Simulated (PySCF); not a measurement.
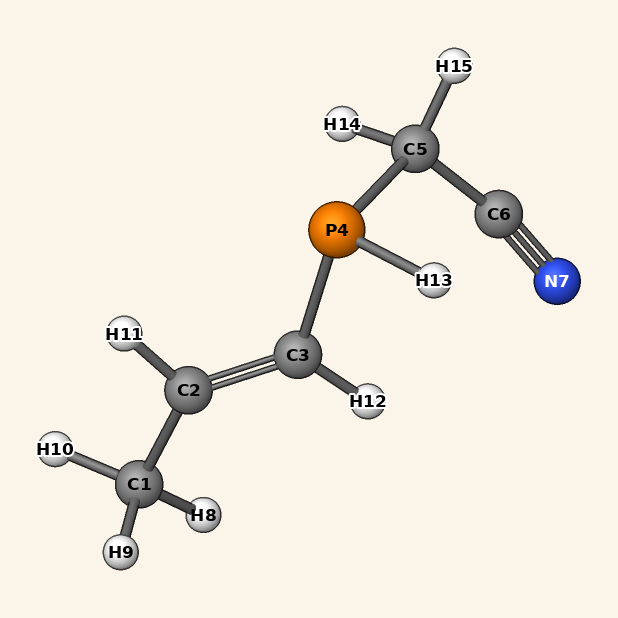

The questions are on isotropic NMR shieldings of the C atoms. Geometry: a distorted geometry made from a computed GFN2-xTB structure, not a minimum. Level of theory: GIAO PBE0/pcSseg-1 NMR shielding, non-relativistic, gas phase (PySCF 2.14.0).

Which C atom is the most shielded (lowest chemical shift)?

C5 (173.1 ppm).

Which C atom is the least shielded (highest chemical shift)?

C2 (21.2 ppm).

How wide is the range of C shifts?

151.9 ppm.

Give the isotropic NMR shieldings of the C atoms atom by atom.

```csv
atom,σ (ppm)
C1,156.2
C2,21.2
C3,57.2
C5,173.1
C6,65.8
```

Run time: the PBE0/pcSseg-1 NMR shielding run behind this (15 atoms in its input) took 37 s on one thread of Arm Neoverse N1, with a peak memory of 0.74 GiB. The host was shared with other jobs, which can slow a run.
